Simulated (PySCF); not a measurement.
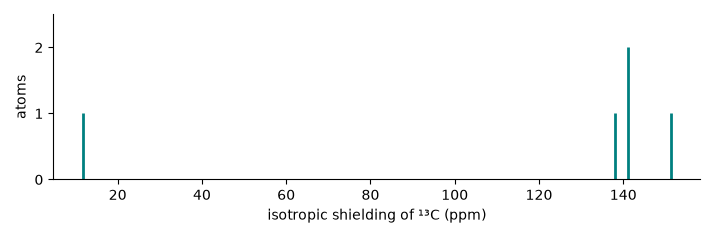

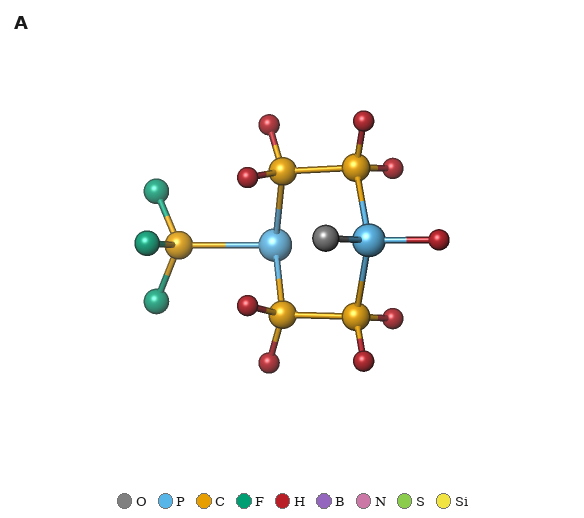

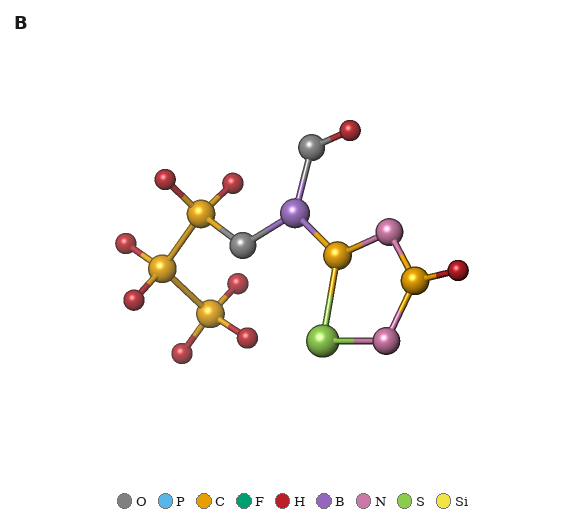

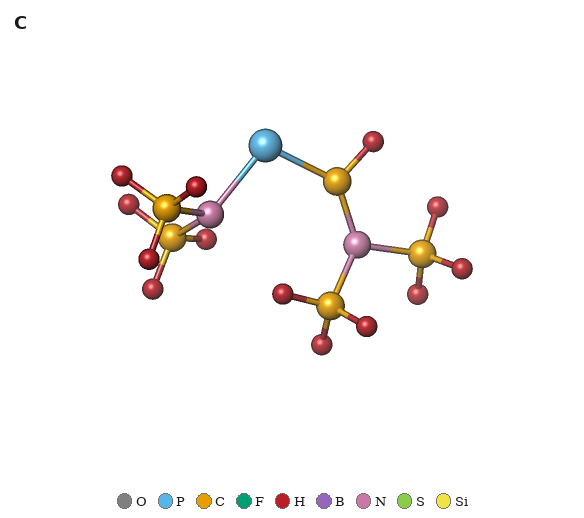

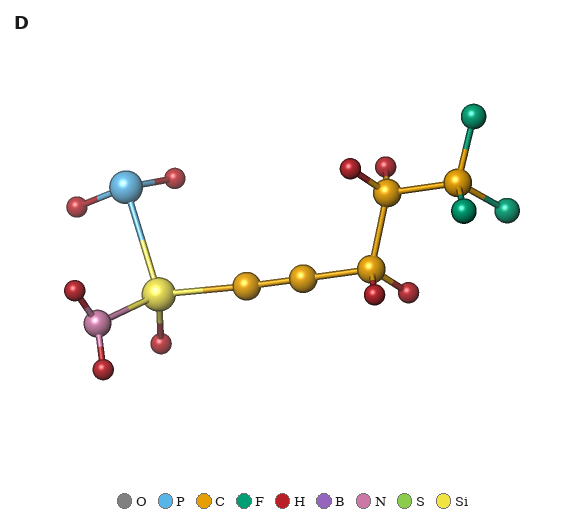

The sticks are computed shieldings of one of the molecules, for one fixed geometry (GFN2-xTB) with near-equal lines merged to their mean. Low shielding means a high chemical shift. Method: GIAO PBE0/pcSseg-1 NMR shielding, non-relativistic, gas phase (PySCF 2.14.0).

Which molecule gives this pattern?

Answer. C, `CN(C)/C=P\N(C)C`. Its 5 C atoms give lines at 11.7, 137.9, 141.1 (2 atoms), 151.3 ppm.

The geometry is semi-empirical. Around B, P, Si such bond lengths and angles can be off by a tenth of an ångström or more and by several degrees, and values that hang on the shape move with them.

Timing: 4 timed runs behind this (PBE0/pcSseg-1 NMR shielding; inputs of 20 to 21 atoms) took 34 to 73 s of wall time each, on one thread of Arm Neoverse V1 or Arm Neoverse V2. The hosts were shared, so the times are rough.
